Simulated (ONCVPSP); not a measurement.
# Run report: S, pseudopotential generation

Sulfur (S, Z = 16), core [Ne], reference valence 3s2 3p4, valence charge 6. Level asked for: ONCV potential, LDA (Perdew-Zunger), scalar-relativistic, made with ONCVPSP 4.0.1.

### The input
```
# ATOM AND REFERENCE CONFIGURATION
# atsym  z   nc   nv     iexc    psfile
  S 16.00    3    2        3      upf
#
#   n    l    f
    1    0    2.00
    2    0    2.00
    2    1    6.00
    3    0    2.00
    3    1    4.00
#
# PSEUDOPOTENTIAL AND OPTIMIZATION
# lmax
    2
#
#   l,   rc,      ep,       ncon, nbas, qcut
    0    1.50    0.00    3    6    4.60
    1    1.70    0.00    4    6    3.90
    2    1.50    0.43    3    7    6.80
#
# LOCAL POTENTIAL
# lloc, lpopt,  rc(5),   dvloc0
    0    5    1.50    0.00
#
# VANDERBILT-KLEINMAN-BYLANDER PROJECTORs
# l, nproj, debl
    0    0    3.60
    1    2    2.00
    2    2    1.80
#
# MODEL CORE CHARGE
# icmod, fcfact, rcfact
    3    2.50    1.15
#
# LOG DERIVATIVE ANALYSIS
# epsh1, epsh2, depsh
   -2.00    5.00    0.02
#
# OUTPUT GRID
# rlmax, drl
    6.00    0.01
#
# TEST CONFIGURATIONS
# ncnf
    4
# nvcnf
#   n    l    f
    2
    3    0    2.00
    3    1    3.00
#
    2
    3    0    2.00
    3    1    2.00
#
    2
    3    0    2.00
    3    1    1.00
#
    2
    3    0    2.00
    3    1    0.00
#
```

Launched with:
```bash
oncvpsp.x < S.dat > S.out
```

### Output (extracts)
```
ONCVPSP  (Optimized Norm-Conservinng Vanderbilt PSeudopotential)
scalar-relativistic version 4.0.1

ONCVPSP  (Optimized Norm-Conservinng Vanderbilt PSeudopotential)
scalar-relativistic version 4.0.1 03/01/2019

While it is not required under the terms of the GNU GPL, it is
suggested that you cite D. R. Hamann, Phys. Rev. B 88, 085117 (2013)
in any publication utilizing these pseudopotentials.

test_data: must have ncon+3 <= nbas <= ncon+5, l=   1
 for nproj=2
ERROR: test_data found   1 ERROR; stopping
```

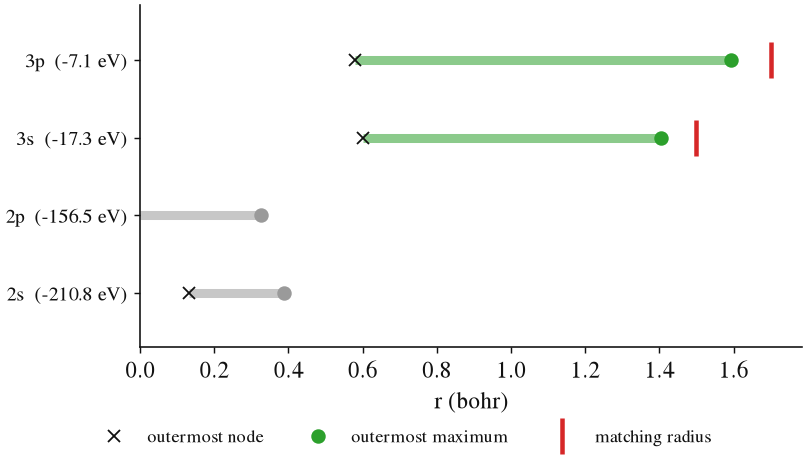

Outer shells of the all-electron reference atom: each bar runs from the outermost node (or the nucleus) to the outermost maximum of u(r); the tick is the radius chosen for the pseudo-wave. Shells without a tick have no pseudo-wave of their own. Levels, nodes and maxima are from ld1.x, scalar-relativistic.

- Radii against the shells: 3s: 1.50 bohr, outside the maximum; 3p: 1.70 bohr, outside the maximum.

### Outcome

- outcome: refused by the program
- hardware: 1 CPU thread, shared host

### What went wrong

The generator stopped with the message “test_data: must have ncon+3 <= nbas <= ncon+5, l= 1”. In words: the input breaks a rule of the program on the basis size: nbas must lie between ncon + 3 and ncon + 5.

Run time: the ONCVPSP run behind this lasted 0.01 s of wall time on one thread (processor not recorded).
